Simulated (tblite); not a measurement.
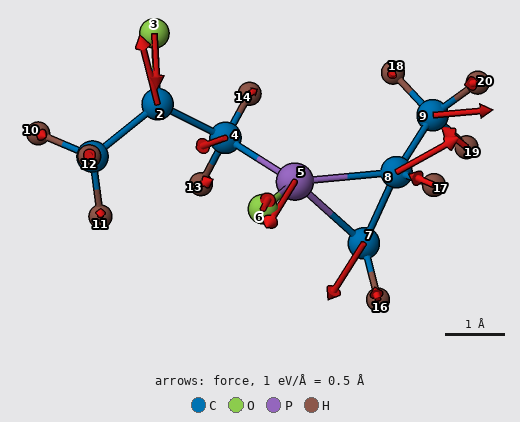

Starting geometry of C$_{6}$H$_{11}$O$_{2}$P with the computed forces as red arrows. The picture is a ball-and-stick view, seen at a tilt.

These are results of tblite, GFN2-xTB geometry optimisation, gas phase, not measurements. 

Is this structure relaxed? If not, where do the atoms go?

It isn't relaxed: the largest force vector, on the P atom, is 3.39 eV/Å. The final displacements have little in common with the starting forces (cosine between the two patterns 0.09). After 197 geometry steps the energy has fallen by 71.7 kJ/mol. The atom that moves furthest after the best rigid fit is an H atom (1.78 Å). By element the largest moves are H 1.78 Å, O 1.08 Å, C 0.67 Å, P 0.64 Å. Among the contacts that change: C–C 1.487 → 1.570 Å, C–P 1.792 → 1.842 Å, C–H 1.135 → 1.090 Å, C–P 1.771 → 1.808 Å. Bond angles that change, for instance: C–C–P 112.6° → 103.3°, C–P–C 122.9° → 114.3°, C–C–H 105.6° → 112.8°. Among other motions, torsion angles change about C–C by about 55°, C–P by about 45°, C–C by about 40°.

Timing: the GFN2-xTB geometry optimisation behind this (20 atoms in its input) needed 1.2 s (wall time) on one thread of Intel Xeon 6975P-C, with a peak memory of 0.18 GiB. The host was shared, so the time is rough.
